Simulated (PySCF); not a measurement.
## Electronic structure of C₃H₉NSi₂ in real space

```xyz
15

N     3.2334    0.4552   -0.8790
C     2.1472    0.1104   -0.9786
C     0.7867   -0.3485   -1.0620
C     0.0864   -0.2579    0.3042
Si   -1.5567   -1.2274    0.2630
Si   -0.1099    1.5613    0.8532
H     0.8104   -1.3830   -1.4237
H     0.2585    0.2561   -1.8050
H     0.7329   -0.7519    1.0383
H    -2.4563   -0.6132   -0.7152
H    -2.1551   -1.2226    1.5949
H    -1.2729   -2.6039   -0.1582
H    -0.9736    2.2368   -0.1202
H    -0.7302    1.5792    2.1771
H     1.1949    2.2175    0.8893
```

Geometry: GFN2-xTB.

Computed with B3LYP/def2-SVPD, SCF density, gas phase (PySCF).

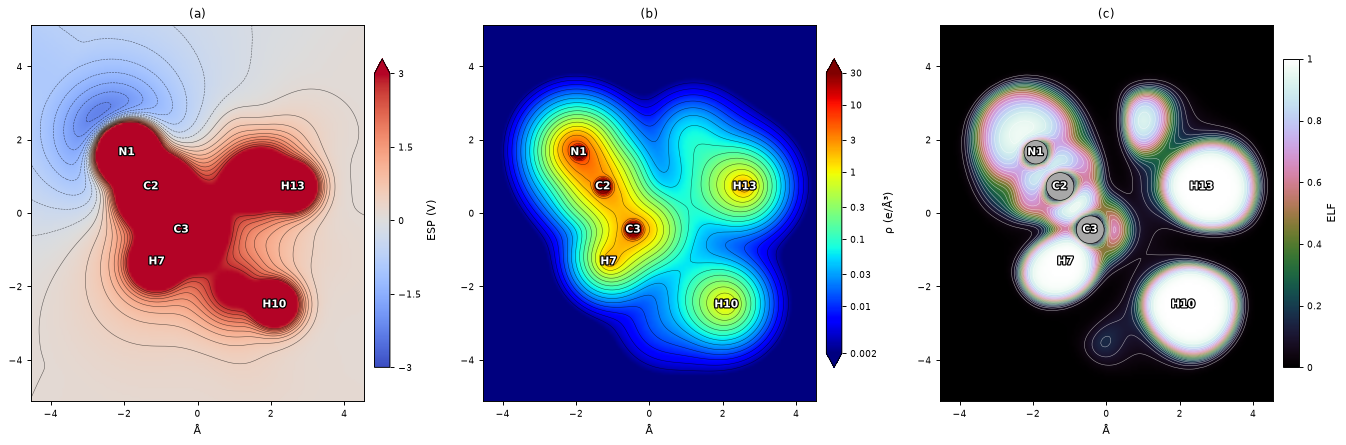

Figure 1. (a) electrostatic potential; (b) electron density; (c) electron localisation function on the plane of atoms C2, C3 and H7. Grey discs cover the atomic cores in the ELF map.

> What do the fields say about this system?

The section cuts through N, C and H sites. C–N (1.14 Å): the density is about 3.6 e/Å³ at the midpoint; the ELF peaks at about 0.85 between the atoms (a multiple bond). C–C (1.44 Å): ρ at the midpoint is about 1.9 e/Å³; the ELF peaks at about 0.95 between the atoms: localised, covalent bonding. C–H (1.10 Å): ρ at the midpoint is about 2 e/Å³; the ELF climbs to about 1 towards the hydrogen, as it does in any bond to H; a covalent bond by its length. The ELF also peaks beside N1, away from the bonds: lone-pair regions. In this plane, outside the dense part of the molecule, the potential is most negative (−2.2 V) near N1.

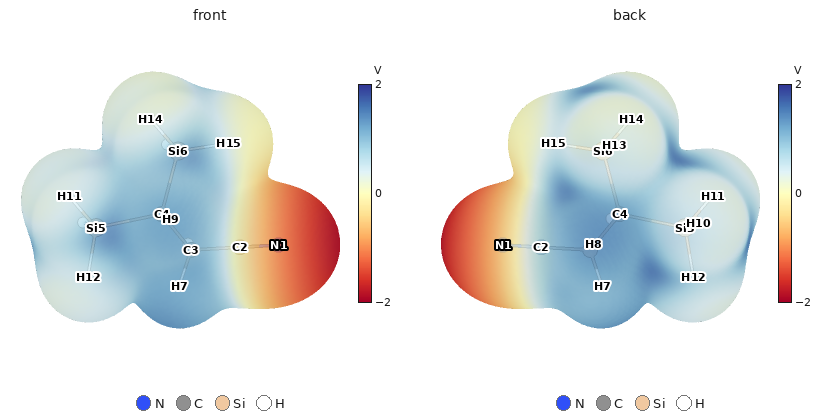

Figure 2. The molecular electrostatic potential painted on the density surface at 0.002 e/bohr³, seen from the front and from behind; the colour scale runs from red (negative) to blue (positive).

> Which sites attract a positive test charge, and which a negative one?

A positive charge is drawn to the negative regions and a negative charge to the positive ones. The most negative region (about −1.9 V) lies over N1, the most positive (about +1.5 V) over Si5 and Si6. N1 is a likely acceptor of a hydrogen bond.

> How polar is the molecule by this calculation?

Its dipole moment is 3.57 D.

Cost: the TDDFT B3LYP/def2-SVPD run behind this (15 atoms in its input) took 58 s (wall time) on one thread of Intel Xeon at 2.7 GHz, with a peak memory of 0.79 GiB. The host was shared, so the time is rough.
